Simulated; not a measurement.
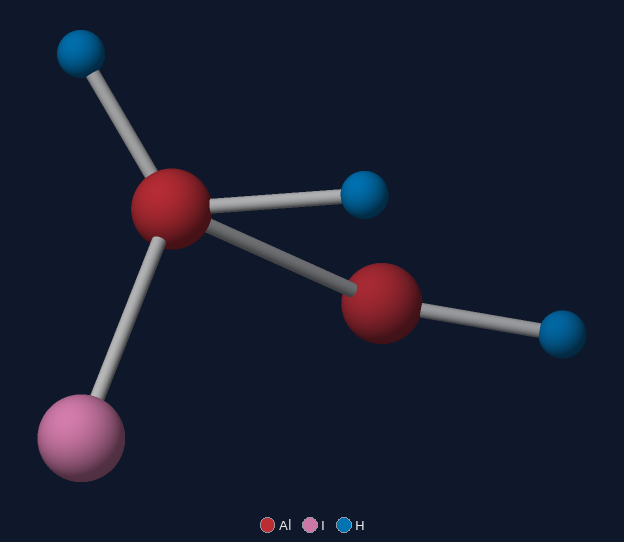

A ball-and-stick model of a molecule.

The geometry was computed by an optimisation with PBE0-D4/def2-TZVP. No frequency run is at hand to confirm it as a minimum.

### Count the atoms of each element.

Al₂H₃I, 6 atoms: 2 aluminium, 3 hydrogen and 1 iodine.

### How many bonds of each kind are drawn?

3 Al–H, 1 Al–Al, 1 Al–I. Sticks follow a distance rule.

### Give the symmetry (Schoenflies symbol).

C1.

### How many atoms are distinct by symmetry?

6: 1 Al, 1 Al, 1 I, 1 H, 1 H, 1 H.

The PBE0-D4/def2-TZVP run behind this (6 atoms in its input) took 13 s of wall time on 2 threads of AMD EPYC 9B45. The host was shared with other jobs. The program was a development build.
